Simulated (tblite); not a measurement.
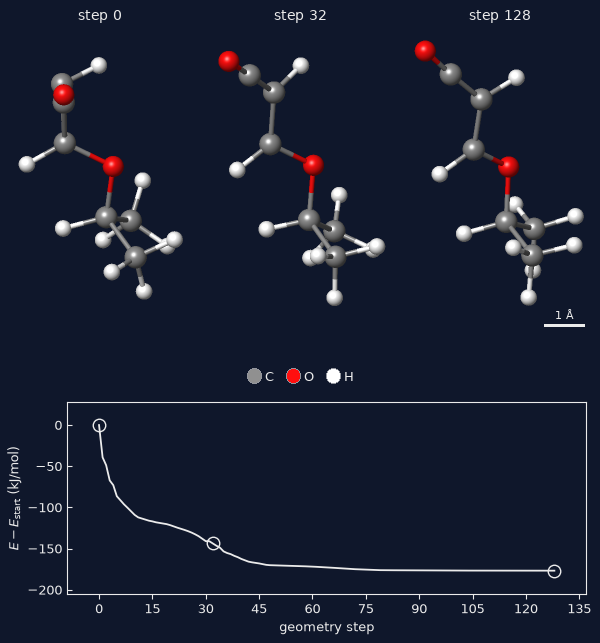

Frames of a relaxation of C₆H₉O₂ (multiplicity 2), marked on the history of the run. The picture is a ball-and-stick view, seen from a free direction.

The calculation used tblite, GFN2-xTB geometry optimisation, gas phase. 

Describe the path.

Answer. An O atom moves most after the best rigid fit: 1.46 Å. By element the largest moves are O 1.46 Å, H 1.20 Å, C 1.11 Å. Among the contacts that change: C–C 1.493 → 2.442 Å, C–C 1.481 → 1.322 Å, C–C 1.516 → 1.396 Å, C–O 1.230 → 1.173 Å. Bonds break, among them: C–C (1.49 → 2.44 Å). Among the angles between lasting bonds that change: C–C–C 59.8° → 127.9°, C–C–O 152.7° → 177.4°, C–C–H 113.5° → 122.6°. Groups turn about C–C by about 50°, C–O by about 40°, C–C by about 25°. Over 128 geometry steps the energy falls by 176.7 kJ/mol. From step 0 to 32: an O atom moves most (1.24 Å), energy −143.7 kJ/mol. From step 32 to 128: an H atom moves most (0.84 Å), energy −33.0 kJ/mol.

Timing: the GFN2-xTB geometry optimisation behind this (17 atoms in its input) took 0.77 s of wall time on one thread of Arm Neoverse V1, with a peak memory of 0.18 GiB. The host was shared, so the time is rough.
